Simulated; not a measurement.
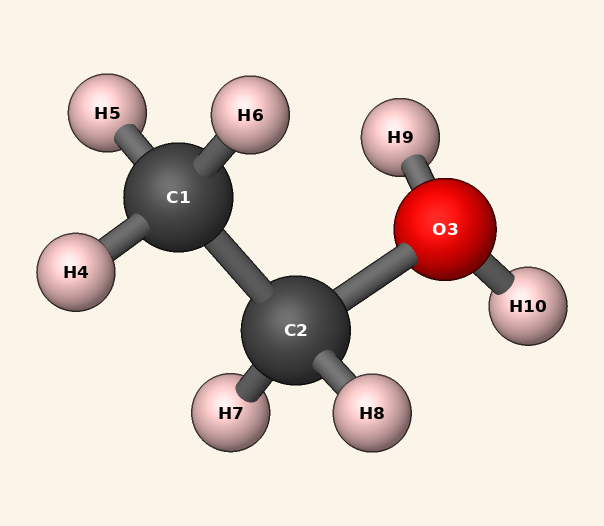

The questions are on Mulliken charges. The species has charge +1 and is a spin singlet. Computed geometry: PBE-D4/def2-SVP optimisation. No frequency run is at hand to confirm it as a minimum. Properties computed with RKS PBE-D4/def2-SVP.

Which atom carries the highest charge (most positive or least negative)?

Answer. H9, H10 (0.27 e).

And the lowest?

Answer. C1 (−0.11 e).

Give the Mulliken charges atom by atom.

```csv
atom,value (e)
C1,−0.11
C2,0.05
O3,−0.06
H4,0.13
H5,0.09
H6,0.11
H7,0.12
H8,0.13
H9,0.27
H10,0.27
```

Mulliken values depend strongly on the basis set and can even reverse the polarity of a bond.

Time and hardware: the run behind this (10 atoms in its input) needed 9 s (wall time) on 2 threads of Arm Neoverse V2. The host was shared with other jobs. The program was a development build.
